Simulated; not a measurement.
# CaIr2: from a guess to a relaxed structure

Aim: relax a trial structure of CaIr2 and see where it ends.

Program: an electronic-structure code. Level of theory: DFT PBE, scalar-relativistic, plane waves, PAW. These are calculated values, not measurements.

### Step 1. Starting point

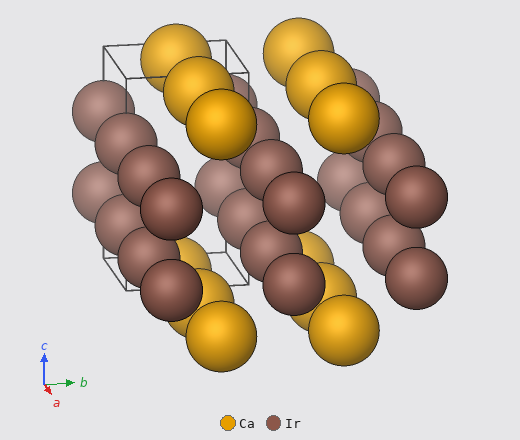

Start, viewed slightly off an axis; calcium amber, iridium brown. 3×2×1 cells are drawn. Atoms on the faces are drawn again on the opposite ones.

As a file:

```xyz
3
Lattice="3.0511 0.0000 0.0000 0.0000 3.0511 0.0000 0.0000 0.0000 5.3868" Properties=species:S:1:pos:R:3 pbc="T T T"
Ca    1.5256    1.5256    0.0000
Ir    0.0000    0.0000    1.6617
Ir    0.0000    0.0000    3.7251
```

The cell is invented: random cell by space group and Wyckoff sites (P4/mmm, No. 123). Lengths come from tabulated atomic sizes and are only a guess.

### Step 2. A first look at the guess

File input.yaml:

```yaml
crystal:
  lattice:
    - [3.05113551, 0.0, 0.0]
    - [0.0, 3.05113551, 0.0]
    - [0.0, 0.0, 5.38678707]
  atoms:
    - { symbol: Ca, position: [0.5, 0.5, 0.0] }
    - { symbol: Ir, position: [0.0, 0.0, 0.30848382] }
    - { symbol: Ir, position: [0.0, 0.0, 0.69151618] }
basis:
  ecutwfc: 420
kpoints:
  mp_grid: { grid: [6, 6, 4] }
hamiltonian:
  xc: pbe
scf:
  occupations: { method: gaussian, width: 0.1 }
  lower_state_search: "off"
output:
  forces: true
  stress: true
  eigenvalues: true
```

Started as:

```sh
dft run input.yaml --threads 1 --pin off --max-ram 2560MiB --backend cpu --events-out ev --progress --plain --runs-dir out
```

Standard output, shortened:

```text
[...]
SCF converged after 8 iterations
Free energy (F): -25682.865820 eV
[...]
E sigma→0 (E₀):  -25682.852433 eV
Entropy (-TS):   -0.026774 eV (-8.925 meV/atom)
Fermi energy:    18.327763 eV
[...]
--- Forces (eV/Å), atoms counted from 1 ---
  atom   1  Ca    -0.00000000    -0.00000000    -0.00000000
  atom   2  Ir     0.00000000     0.00000000    -9.47282396
  atom   3  Ir    -0.00000000     0.00000000     9.47282396
[...]
--- Stress (GPa, compression-positive) ---
       17.184749      -0.000000       0.000000
       -0.000000      17.184749      -0.000000
        0.000000      -0.000000     102.862784
  P = ⅓ Tr σ = 45.7441 GPa (457.441 kbar)
--- Band table (eV; the first three rows and the last of 30) ---
  k-point 0: bands = ["-73.9958", "-73.6776", "-32.5738", "-30.6739", "-30.6739", "-30.3600", "-30.3600", "-30.1081", "-20.5379", "-1.8432", "-1.3970", "-1.3970", "10.6358", "11.7449", "13.3041", "14.1082", "14.1082", "14.8111", "15.0652", "17.0860", "18.1513", "18.3018", "18.4435", [...]
[...]
```

Wall time 1.9 s (1 thread of Arm Neoverse V2, shared host); peak memory 0.32 GiB.

Read-out: pressure 45.7 GPa, largest force 9.47 eV/Å, gap on this mesh none (metal). A cheap, loose relaxation comes first.

### Step 3. Rough relaxation on the coarse mesh

Edit input.yaml of step 2 so:

```diff
@@ -22 +22,6 @@
   eigenvalues: true
+relax:
+  adjacent_minimum: "off"
+  f_tol: 0.04
+  max_steps: 70
+  cell: { stress_tol: 0.4 }
```

Started as:

```sh
dft run input.yaml --threads 1 --pin off --max-ram 2560MiB --backend cpu --events-out ev --progress --plain --runs-dir out
```

Standard output:

```text
Warning: RAYON_NUM_THREADS=1 ignored (pool sized by the plan → 1); use --threads N
Engine: dft, aarch64-unknown-linux-gnu
Pseudopotentials: kind: paw
Pseudopotential: Ca, paw, valence charge 10, recommended cutoff 420 eV (normal), Ca.paw
Pseudopotential: Ir, paw, valence charge 17, recommended cutoff 420 eV (normal), Ir.paw
Functional definition: PBE
  parameter kappa = 0.804
  parameter beta = 0.06672455060314922
  exchange = pbe_x(kappa = kappa, mu = beta*pi^2/3)
  correlation = pbe_c(beta = beta)
Crystal: 3 atoms, lattice volume = 50.148 Å³
Basis set: ecut = 420 eV, 979 PW (Γ), exchange–correlation on 48×48×80 points (8 copies of the dense FFT grid, shifted against one another)
Bands: 27, of which v1, the nominal top of the filled ones, is band 22 counted from 1 (21 counted from 0)
Symmetry: 16 space group operations
Space group: P4/mmm (ITA 123), of the structure as read, at distance tolerance 3.7e-5 Å
k-points: 30 of 144
Non-local potential: Ca, projectors of the file, l = 0: 3, l = 1: 2, l = 2: 2
Non-local potential: Ir, projectors of the file, l = 0: 3, l = 1: 2, l = 2: 2, l = 3: 1
PAW form: soft (Blöchl's): semilocal exchange-correlation on the pseudo side does not see the compensation charge
PAW one-centre angular grid: Ca, 110 points (default); XC on 64 Gauss nodes
PAW one-centre angular grid: Ir, 590 points (default); XC on 64 Gauss nodes
Initial density: superposition of atomic densities (neutral atoms: chi_scale 0, normalization atom), corrected by the library's trained network
Initial wavefunctions: pseudopotential atomic-orbital guess
Functional: x = pbe(κ = 0.804, μ = 0.2195149727645171), c = pbe(β = 0.06672455060314922)
SCF iter   1: F=—  HF=-25682.924468 eV  |F-HF|=—  |Δ(HF+E_count)|=         —  Δρ=1.49e-2  dr2=2.67e-1  ethr=1.77e-3  ⟨swp⟩=7.1  Hψ=3663  notcnv=0
preconditioner: auto → Kerker (q_TF=auto, 2.669 Å⁻¹)  [metal: Δε(μ)=0.009 eV  Ē_g=10.088 eV  σ=0.100 eV  W_gap=0.05  n_scr=16 (ndim 8)  ℏωp=26.7 eV  f_vac=0.000  D(μ)=5.88/eV (n_scr^D=82)]
SCF iter   2: F=—  HF=-25682.888167 eV  |F-HF|=—  |Δ(HF+E_count)|=   3.63e-2  Δρ=8.26e-3  dr2=1.10e-1  ethr=6.06e-4  ⟨swp⟩=1.1  Hψ=1052  notcnv=0  defer=1
SCF iter   3: F=—  HF=-25682.866430 eV  |F-HF|=—  |Δ(HF+E_count)|=   2.17e-2  Δρ=2.58e-3  dr2=3.32e-3  ethr=2.49e-4  ⟨swp⟩=2.0  Hψ=1205  notcnv=0  defer=1
SCF iter   4: F=—  HF=-25682.865935 eV  |F-HF|=—  |Δ(HF+E_count)|=   4.94e-4  Δρ=8.10e-4  dr2=8.78e-4  ethr=7.54e-6  ⟨swp⟩=2.2  Hψ=1053  notcnv=0  defer=3
SCF iter   5: F=—  HF=-25682.865825 eV  |F-HF|=—  |Δ(HF+E_count)|=   1.11e-4  Δρ=3.44e-4  dr2=1.54e-4  ethr=2.00e-6  ⟨swp⟩=1.1  Hψ=796  notcnv=0  defer=3
SCF iter   6: F=—  HF=-25682.865805 eV  |F-HF|=—  |Δ(HF+E_count)|=   1.93e-5  Δρ=9.23e-5  dr2=1.11e-5  ethr=3.51e-7  ⟨swp⟩=2.0  Hψ=949  notcnv=0  defer=3
SCF iter   7: F=—  HF=-25682.865820 eV  |F-HF|=—  |Δ(HF+E_count)|=   1.49e-5  Δρ=2.07e-5  dr2=3.04e-7  ethr=2.53e-8  ⟨swp⟩=2.0  Hψ=1040  notcnv=0  defer=9
SCF iter   8: F=-25682.865820 eV  HF=-25682.865820 eV  |F-HF|=6.73e-9  |Δ(HF+E_count)|=   6.31e-8  Δρ=4.70e-6  dr2=1.58e-8  ethr=2.27e-10  ⟨swp⟩=6.3  Hψ=3103  notcnv=0
SCF 1 converged in 8 iterations: F = -25682.865820 eV  dr2 = 1.58e-8
relax step   1: F+E_penalty+E_count = -25682.86582016 eV  Δ(F+E_penalty+E_count) = +0.000e0 eV  max|allowed force component| = 9.473e0 eV/Å  Δτ_max = 0.0000 Å  P = +45.744 GPa  Ω = 50.148 Å³  (8 SCF iters, dr2 threshold 1.00e-7 eV, accepted)
Crystal: 3 atoms, lattice volume = 53.967 Å³
Basis set: ecut = 420 eV, 1051 PW (Γ), exchange–correlation on 48×48×80 points (8 copies of the dense FFT grid, shifted against one another)
Initial density: handed on by an earlier stage of this run
Initial wavefunctions: those handed on with the density
iter 1 solved again at ethr=5.55e-4 eV; its pass at ethr=3.10e-3 eV (dr2=2.44e-1 eV) is discarded
SCF iter   1: F=—  HF=-25684.476022 eV  |F-HF|=—  |Δ(HF+E_count)|=         —  Δρ=1.93e-2  dr2=2.46e-1  ethr=5.55e-4  ⟨swp⟩=1.0  Hψ=4073  notcnv=0
preconditioner: auto → Kerker (q_TF=auto, 2.637 Å⁻¹)  [metal: Δε(μ)=0.024 eV  Ē_g=9.447 eV  σ=0.100 eV  W_gap=0.13  n_scr=16 (ndim 8)  ℏωp=25.8 eV  f_vac=0.007  D(μ)=6.64/eV (n_scr^D=108)]
SCF iter   2: F=—  HF=-25684.455456 eV  |F-HF|=—  |Δ(HF+E_count)|=   2.06e-2  Δρ=1.02e-2  dr2=7.52e-2  ethr=5.55e-4  ⟨swp⟩=2.0  Hψ=916  notcnv=0
SCF iter   3: F=—  HF=-25684.447997 eV  |F-HF|=—  |Δ(HF+E_count)|=   7.46e-3  Δρ=2.01e-3  dr2=4.67e-3  ethr=1.71e-4  ⟨swp⟩=2.0  Hψ=1081  notcnv=0
SCF iter   4: F=—  HF=-25684.447504 eV  |F-HF|=—  |Δ(HF+E_count)|=   4.93e-4  Δρ=6.43e-4  dr2=3.83e-4  ethr=1.06e-5  ⟨swp⟩=2.1  Hψ=993  notcnv=0
SCF iter   5: F=—  HF=-25684.447552 eV  |F-HF|=—  |Δ(HF+E_count)|=   4.73e-5  Δρ=1.86e-4  dr2=2.37e-5  ethr=8.70e-7  ⟨swp⟩=2.0  Hψ=1043  notcnv=0
SCF iter   6: F=—  HF=-25684.447552 eV  |F-HF|=—  |Δ(HF+E_count)|=   6.16e-7  Δρ=5.80e-5  dr2=2.32e-6  ethr=5.38e-8  ⟨swp⟩=2.0  Hψ=1026  notcnv=0
SCF iter   7: F=-25684.447554 eV  HF=-25684.447554 eV  |F-HF|=4.29e-8  |Δ(HF+E_count)|=   1.42e-6  Δρ=1.60e-5  dr2=1.43e-7  ethr=6.82e-10  ⟨swp⟩=5.6  Hψ=3155  notcnv=0
SCF 2 converged in 7 iterations: F = -25684.447554 eV  dr2 = 1.43e-7
relax step   2: F+E_penalty+E_count = -25684.44755370 eV  Δ(F+E_penalty+E_count) = -1.582e0 eV  max|allowed force component| = 1.542e0 eV/Å  Δτ_max = 0.1141 Å  P = +14.079 GPa  Ω = 53.967 Å³  energy of the carried Pulay correction = -1.228e-3 eV  (7 SCF iters, dr2 threshold 3.00e-7 eV, accepted)
Crystal: 3 atoms, lattice volume = 58.521 Å³
Basis set: ecut = 420 eV, 1171 PW (Γ), exchange–correlation on 48×48×80 points (8 copies of the dense FFT grid, shifted against one another)
iter 1 solved again at ethr=1.64e-3 eV; its pass at ethr=3.10e-3 eV (dr2=7.22e-1 eV) is discarded
SCF iter   1: F=—  HF=-25684.995425 eV  |F-HF|=—  |Δ(HF+E_count)|=         —  Δρ=1.69e-2  dr2=7.23e-1  ethr=1.64e-3  ⟨swp⟩=1.0  Hψ=4019  notcnv=0
preconditioner: auto → Kerker (q_TF=auto, 2.602 Å⁻¹)  [metal: Δε(μ)=0.030 eV  Ē_g=9.193 eV  σ=0.100 eV  W_gap=0.17  n_scr=16 (ndim 8)  ℏωp=24.8 eV  f_vac=0.004  D(μ)=6.54/eV (n_scr^D=84)]
SCF iter   2: F=—  HF=-25684.922301 eV  |F-HF|=—  |Δ(HF+E_count)|=   7.31e-2  Δρ=8.30e-3  dr2=2.08e-1  ethr=1.64e-3  ⟨swp⟩=2.0  Hψ=916  notcnv=0
SCF iter   3: F=—  HF=-25684.892433 eV  |F-HF|=—  |Δ(HF+E_count)|=   2.99e-2  Δρ=2.39e-3  dr2=7.90e-3  ethr=4.72e-4  ⟨swp⟩=1.9  Hψ=1125  notcnv=0  defer=1
SCF iter   4: F=—  HF=-25684.890822 eV  |F-HF|=—  |Δ(HF+E_count)|=   1.61e-3  Δρ=7.40e-4  dr2=7.81e-4  ethr=1.79e-5  ⟨swp⟩=1.9  Hψ=1017  notcnv=0  defer=3
SCF iter   5: F=—  HF=-25684.890775 eV  |F-HF|=—  |Δ(HF+E_count)|=   4.70e-5  Δρ=2.56e-4  dr2=6.45e-5  ethr=1.77e-6  ⟨swp⟩=2.0  Hψ=1025  notcnv=0  defer=3
SCF iter   6: F=—  HF=-25684.890759 eV  |F-HF|=—  |Δ(HF+E_count)|=   1.65e-5  Δρ=8.28e-5  dr2=6.46e-6  ethr=1.47e-7  ⟨swp⟩=2.0  Hψ=1058  notcnv=0  defer=3
SCF iter   7: F=-25684.890762 eV  HF=-25684.890761 eV  |F-HF|=1.05e-7  |Δ(HF+E_count)|=   2.77e-6  Δρ=2.17e-5  dr2=2.81e-7  ethr=6.82e-10  ⟨swp⟩=4.3  Hψ=3369  notcnv=0
the search or the solves at the SCF's close seem to have found levels that the self-consistency loop had missed (the run counts 1). By its estimate they hold under 1e-12 electrons; where the run keeps them, the occupations were computed again with them
SCF 3 converged in 7 iterations: F = -25684.890762 eV  dr2 = 2.81e-7
relax step   3: F+E_penalty+E_count = -25684.89076152 eV  Δ(F+E_penalty+E_count) = -4.432e-1 eV  max|allowed force component| = 4.308e-1 eV/Å  Δτ_max = 0.0655 Å  P = +3.092 GPa  Ω = 58.521 Å³  energy of the carried Pulay correction = -2.580e-3 eV  (7 SCF iters, dr2 threshold 3.00e-7 eV, accepted)
[... from here on, the SCF cycles and remarks between the steps are left out ...]
relax step   4: F+E_penalty+E_count = -25685.12859508 eV  Δ(F+E_penalty+E_count) = -2.378e-1 eV  max|allowed force component| = 1.519e-1 eV/Å  Δτ_max = 0.0553 Å  P = +0.320 GPa  Ω = 59.123 Å³  energy of the carried Pulay correction = -2.750e-3 eV  (7 SCF iters, dr2 threshold 3.00e-7 eV, accepted)
relax step   5: F+E_penalty+E_count = -25685.35626333 eV  Δ(F+E_penalty+E_count) = -2.277e-1 eV  max|allowed force component| = 4.388e-1 eV/Å  Δτ_max = 0.0442 Å  P = -1.034 GPa  Ω = 58.083 Å³  energy of the carried Pulay correction = -2.455e-3 eV  (6 SCF iters, dr2 threshold 3.00e-7 eV, accepted)
relax step   6: F+E_penalty+E_count = -25685.54712075 eV  Δ(F+E_penalty+E_count) = -1.909e-1 eV  max|allowed force component| = 3.169e-1 eV/Å  Δτ_max = 0.0320 Å  P = -0.962 GPa  Ω = 55.642 Å³  energy of the carried Pulay correction = -1.738e-3 eV  (7 SCF iters, dr2 threshold 3.00e-7 eV, accepted)
relax step   7: F+E_penalty+E_count = -25685.56371378 eV  Δ(F+E_penalty+E_count) = -1.659e-2 eV  max|allowed force component| = 9.020e-2 eV/Å  Δτ_max = 0.0055 Å  P = +0.776 GPa  Ω = 53.962 Å³  energy of the carried Pulay correction = -1.226e-3 eV  (7 SCF iters, dr2 threshold 3.00e-7 eV, accepted)
relax step   8: F+E_penalty+E_count = -25685.56709765 eV  Δ(F+E_penalty+E_count) = -3.384e-3 eV  max|allowed force component| = 7.242e-2 eV/Å  Δτ_max = 0.0077 Å  P = +0.038 GPa  Ω = 54.472 Å³  energy of the carried Pulay correction = -1.383e-3 eV  (6 SCF iters, dr2 threshold 3.00e-7 eV, accepted)
relax step   9: F+E_penalty+E_count = -25685.56733740 eV  Δ(F+E_penalty+E_count) = -2.397e-4 eV  max|allowed force component| = 5.841e-3 eV/Å  Δτ_max = 0.0030 Å  P = -0.182 GPa  Ω = 54.509 Å³  energy of the carried Pulay correction = -1.395e-3 eV  (6 SCF iters, dr2 threshold 3.00e-7 eV, accepted)
relax step  10: F+E_penalty+E_count = -25685.72042726 eV  Δ(F+E_penalty+E_count) = -1.531e-1 eV  max|allowed force component| = 7.041e-3 eV/Å  Δτ_max = 0.0000 Å  P = +3.690 GPa  Ω = 54.509 Å³  stress off target by 1.03e1 GPa  SCF on the basis re-selected at this cell (its energy is not comparable with the rows above)  (6 SCF iters)
relax step  11: F+E_penalty+E_count = -25685.77987809 eV  Δ(F+E_penalty+E_count) = -5.945e-2 eV  max|allowed force component| = 2.511e-2 eV/Å  Δτ_max = 0.0122 Å  P = +0.941 GPa  Ω = 55.004 Å³  energy of the carried Pulay correction = -1.889e-4 eV  (6 SCF iters, dr2 threshold 3.00e-7 eV, accepted)
relax step  12: F+E_penalty+E_count = -25685.78486499 eV  Δ(F+E_penalty+E_count) = -4.987e-3 eV  max|allowed force component| = 2.159e-3 eV/Å  Δτ_max = 0.0021 Å  P = -0.323 GPa  Ω = 55.307 Å³  energy of the carried Pulay correction = -2.945e-4 eV  (6 SCF iters, dr2 threshold 3.00e-7 eV, accepted)
relax step  13: F+E_penalty+E_count = -25685.78539996 eV  Δ(F+E_penalty+E_count) = -5.350e-4 eV  max|allowed force component| = 3.608e-2 eV/Å  Δτ_max = 0.0013 Å  P = +0.035 GPa  Ω = 55.090 Å³  energy of the carried Pulay correction = -2.418e-4 eV  (6 SCF iters, dr2 threshold 3.00e-7 eV, accepted)
iter 1 solved again at ethr=1.28e-5 eV; its pass at ethr=3.10e-3 eV (dr2=5.65e-3 eV) is discarded
SCF iter   1: F=—  HF=-25685.785415 eV  |F-HF|=—  |Δ(HF+E_count)|=         —  Δρ=2.33e-4  dr2=1.19e-6  ethr=1.28e-5  ⟨swp⟩=1.9  Hψ=4780  notcnv=0
eigensolver tolerance schedule: the retry pair's looser diagonalisation over-reported the residual by 4737.47 of it (diagonalisation noise at an unbounded share of the residual, at the tolerance the schedule requests for it); recorded, not acted on — ethr = c·dr2/N_el stays at c = 1.0e-1
preconditioner: auto → Kerker (q_TF=auto, 2.628 Å⁻¹)  [metal: Δε(μ)=0.036 eV  Ē_g=9.280 eV  σ=0.100 eV  W_gap=0.20  n_scr=16 (ndim 8)  ℏωp=25.5 eV  f_vac=0.000  D(μ)=6.49/eV (n_scr^D=86)]
SCF iter   2: F=—  HF=-25685.785480 eV  |F-HF|=—  |Δ(HF+E_count)|=   6.46e-5  Δρ=1.17e-4  dr2=2.69e-7  ethr=2.71e-9  ⟨swp⟩=2.8  Hψ=1640  notcnv=0
SCF iter   3: F=—  HF=-25685.785505 eV  |F-HF|=—  |Δ(HF+E_count)|=   2.51e-5  Δρ=1.70e-5  dr2=1.53e-8  ethr=6.12e-10  ⟨swp⟩=2.6  Hψ=1378  notcnv=0
iter 4 did not close the SCF: its close was put off for the readings that it lacked (scf_convergence_deferred on its scf_iter line)
SCF iter   4: F=-25685.785505 eV  HF=-25685.785505 eV  |F-HF|=5.84e-9  |Δ(HF+E_count)|=   4.71e-7  Δρ=2.82e-6  dr2=1.33e-9  ethr=3.48e-11  ⟨swp⟩=1.4  Hψ=978  notcnv=0
iter 5 did not close the SCF: its close was put off for the readings that it lacked (scf_convergence_deferred on its scf_iter line)
SCF iter   5: F=-25685.785505 eV  HF=-25685.785505 eV  |F-HF|=6.91e-11  |Δ(HF+E_count)|=   6.02e-9  Δρ=6.79e-7  dr2=2.01e-10  ethr=3.02e-12  ⟨swp⟩=2.1  Hψ=1010  notcnv=0
SCF iter   6: F=-25685.785505 eV  HF=-25685.785505 eV  |F-HF|=3.64e-12  |Δ(HF+E_count)|=  1.27e-10  Δρ=1.14e-7  dr2=1.36e-11  ethr=1.00e-12  ⟨swp⟩=2.0  Hψ=2251  notcnv=0
SCF 14 converged in 6 iterations: F = -25685.785505 eV  dr2 = 1.36e-11
relax step  14: F+E_penalty+E_count = -25685.78550529 eV  Δ(F+E_penalty+E_count) = -1.053e-4 eV  max|allowed force component| = 3.559e-2 eV/Å  Δτ_max = 0.0000 Å  P = +0.029 GPa  Ω = 55.090 Å³  stress off target by 5.85e-2 GPa  SCF on the basis re-selected at this cell (its energy is not comparable with the rows above)  (6 SCF iters)
basis re-selected at this cell: Δ(F+E_penalty+E_count) = -1.053e-4 eV, ΔP = -0.006 GPa vs the last step (what re-selecting the basis moved, of the pressure what is left beyond the Pulay correction that the steps carried, after the strain that the cell walked since its last selection, with what the two solves' SCF thresholds leave and, on support functions, any second-order correction that the steps lacked; it is no measure of the basis error at this ecutwfc). This SCF's stress stands 5.85e-2 GPa from its target on what of the cell is left free (relax.cell.stress_tol is 4.00e-1 GPa) and its largest allowed force component is 3.56e-2 eV/Å (relax.f_tol is 4.00e-2 eV/Å): within both
SCF converged after 6 iterations
Free energy (F): -25685.785505 eV
Harris-Foulkes:  -25685.785505 eV  (|F-HF|=3.64e-12)
Internal energy: -25685.753044 eV  (E = F + TS)
E sigma→0 (E₀):  -25685.769275 eV
Entropy (-TS):   -0.032461 eV (-10.820 meV/atom)
Fermi energy:    16.405391 eV
--- Per-component energies (eV) ---
  E_band       = -490.289694
  E_kinetic    = 1524.169659
  E_local      = -3767.291006  (includes V_loc(G=0)·N_el)
  E_nonlocal   = 212.938276
  E_hartree    = 1419.357297
  E_xc         = -671.589841
  E_vxc        = -769.179257  (∫ρ·V_xc dr)
  E_paw        = -19306.014610  (= ΣΔE_a)
  E_vpaw       = -529.642060  (= ΣTr[D̂ρ^β])
  E_aug_tail   = 0.000121  (compensation charges beyond the density's cutoff)
  E_ewald      = -5097.322940
  E_smearing   = -0.032461  (= −TS)
  E_closure    = -0.000000  (closes the sum)
  Σ components = -25685.785505   (vs F -25685.785505, Δ=0.00e0)
--- Forces (eV/Å), atoms counted from 1 ---
  atom   1  Ca    -0.00000000    -0.00000000     0.00000000
  atom   2  Ir     0.00000000    -0.00000000    -0.03559450
  atom   3  Ir    -0.00000000     0.00000000     0.03559450
  max |Σ_I F_I| component: 1.73e-18 eV/Å
--- Stress (GPa, compression-positive) ---
        0.014099      -0.000000      -0.000000
       -0.000000       0.014099       0.000000
       -0.000000       0.000000       0.058497
  P = ⅓ Tr σ = 0.0289 GPa (0.289 kbar)
--- Band table (eV; the first three rows and the last of 30) ---
  k-point 0: bands = ["-75.4107", "-75.3652", "-32.6990", "-32.1037", "-32.0771", "-32.0771", "-32.0183", "-32.0183", "-23.8976", "-4.8331", "-4.2847", "-4.2847", "8.8681", "11.1814", "11.6363", "11.9223", "12.5339", "14.6899", "14.8113", "14.8113", "15.8442", "16.6149", "16.6149", "16.9792", "17.2476", "18.0207", "18.9908"]
  k-point 1: bands = ["-75.4107", "-75.3652", "-32.6985", "-32.1042", "-32.0770", "-32.0770", "-32.0184", "-32.0184", "-23.8974", "-4.8348", "-4.2846", "-4.2846", "9.0630", "10.8901", "11.7940", "11.9395", "12.5108", "13.7755", "14.7720", "14.7720", "16.6950", "16.6950", "16.9821", "16.9881", "17.2445", "18.0370", "19.0204"]
  k-point 2: bands = ["-75.4107", "-75.3652", "-32.6981", "-32.1048", "-32.0770", "-32.0770", "-32.0184", "-32.0184", "-23.8972", "-4.8365", "-4.2846", "-4.2846", "9.3388", "10.5327", "11.9581", "11.9918", "12.4862", "13.1918", "14.7351", "14.7351", "16.7738", "16.7738", "16.9850", "17.2412", "17.8644", "18.0533", "18.9691"]
  k-point 29: bands = ["-75.3820", "-75.3371", "-32.6344", "-32.3504", "-32.3504", "-32.2835", "-32.2835", "-32.0535", "-23.4368", "-5.5200", "-5.5200", "-4.3832", "11.8120", "12.1519", "12.1519", "12.4246", "12.7218", "14.2188", "14.7825", "14.7825", "18.2083", "18.2083", "18.3945", "18.5938", "19.3036", "22.6092", "23.4226"]
--- Relaxed structure (12 steps of the walk, 12 accepted, 2 SCFs on fresh bases) ---
  F+E_penalty+E_count = -25685.78550529 eV   max|allowed force component| = 3.559e-2 eV/Å   (the final SCF, on the basis selected at the relaxed cell)
  cell:  # Å, volume = 55.0905 Å³
    - [2.796198559364252, 9.874697126816956e-33, -1.6831288620987572e-32]
    - [1.4336486650582965e-32, 2.796198559364252, -7.955032102919863e-34]
    - [-4.321964686996834e-32, -1.4044628281175103e-33, 7.045968221271315]
  atoms:
    - { symbol: Ca, position: [0.5, 0.5, -8.319187154369463e-19] }
    - { symbol: Ir, position: [2.5230599366580744e-33, -6.542305753821966e-35, 0.3269309732396708] }
    - { symbol: Ir, position: [-1.665163104732813e-33, -6.542305753821964e-35, 0.6730690267603295] }
```

Run time: 27 s. Hardware: 1 thread of Arm Neoverse V2, shared host; peak memory 0.34 GiB.

Relaxation path:

```csv
step,energy from step 1 (eV/cell),largest force component (eV/Å),pressure (GPa),volume (Å³)
1,0.0000,9.4728,45.74,50.15
2,-1.5817,1.5416,14.08,53.97
3,-2.0249,0.4308,3.09,58.52
4,-2.2628,0.1519,0.32,59.12
5,-2.4904,0.4388,-1.03,58.08
6,-2.6813,0.3169,-0.96,55.64
7,-2.6979,0.0902,0.78,53.96
8,-2.7013,0.0724,0.04,54.47
9,-2.7015,0.0058,-0.18,54.51
10,-2.8546,0.0070,3.69,54.51
11,-2.9141,0.0251,0.94,55.00
12,-2.9190,0.0022,-0.32,55.31
13,-2.9196,0.0361,0.04,55.09
14,-2.9197,0.0356,0.03,55.09
```

Step 1 is the start. Steps 10, 14 each repeat the geometry before them on a plane-wave basis chosen anew, so the energy can jump there without any move.

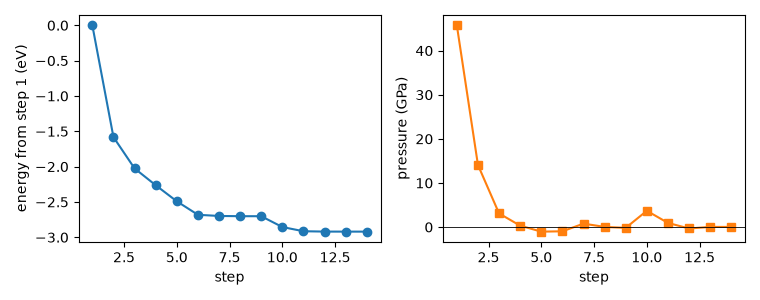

Energy and pressure along the relaxation.

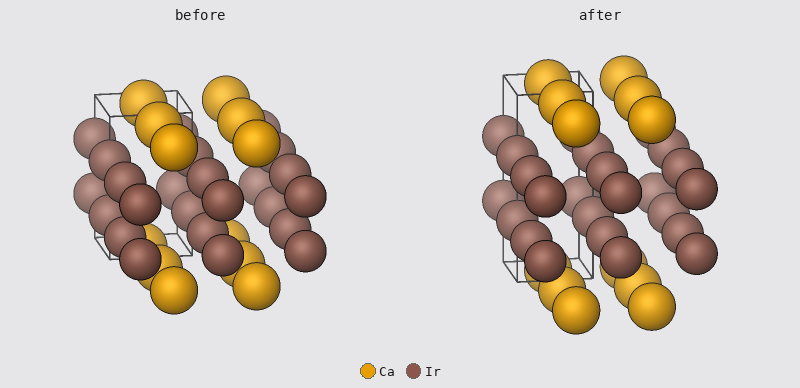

Before and after, at one scale.

|  | before | after | change |
| --- | --- | --- | --- |
| a (Å) | 3.051 | 2.796 | -8.4 % |
| b (Å) | 3.051 | 2.796 | -8.4 % |
| c (Å) | 5.387 | 7.046 | +30.8 % |
| volume (Å³/atom) | 16.72 | 18.36 | +9.9 % |
| shortest distance (Å) | 2.063 | 2.439 | +18.2 % |
| space group (0.01 Å) | P4/mmm | P4/mmm | same |

Forces and stress were held to the start's 16 operations: a distortion of lower symmetry was not tested.

(Continued in part 2 of 4.)
